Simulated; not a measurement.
# Neighbours in PbF₂, shell by shell

PbF₂ in the tetragonal space group P4₂/mnm, a = 5.598 Å and c = 3.886 Å. Cell and atoms were relaxed with PBEsol.

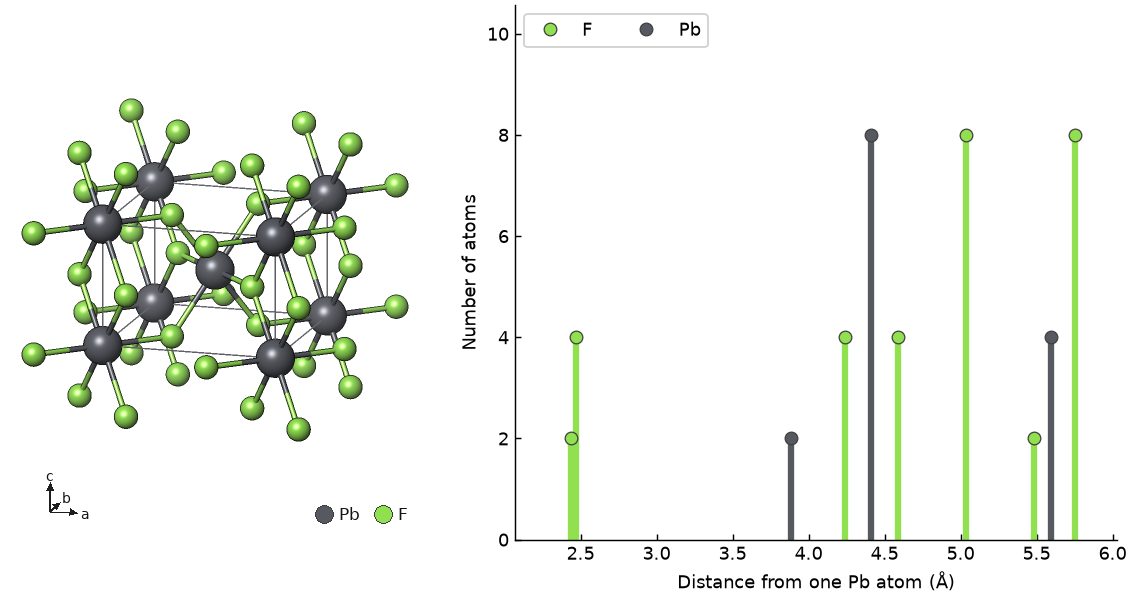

Counting outward from one Pb, the atoms come in shells: 2 F at 2.44 Å, 4 F at 2.47 Å, 2 Pb at 3.89 Å and 4 F at 4.24 Å. A pair distribution function has its peaks at these distances, each broadened by the atoms' motion. The nearest other Pb atoms lie 3.89 Å away, 1.60 times as far as the first shell.

| distance (Å) | element | atoms |
| --- | --- | --- |
| 2.436 | F | 2 |
| 2.469 | F | 4 |
| 3.886 | Pb | 2 |
| 4.241 | F | 4 |
| 4.410 | Pb | 8 |
| 4.587 | F | 4 |
| 5.038 | F | 8 |
| 5.481 | F | 2 |
| 5.598 | Pb | 4 |
| 5.752 | F | 8 |

The structure was constructed for the calculation and doesn't come from an experiment.

Cost of the run (cell relaxation, PBEsol, PbF2, 6 atoms, k-mesh 4×4×6, cutoff 420 eV): 7.2 s of wall time on 8 threads of Arm Neoverse V2, shared host.
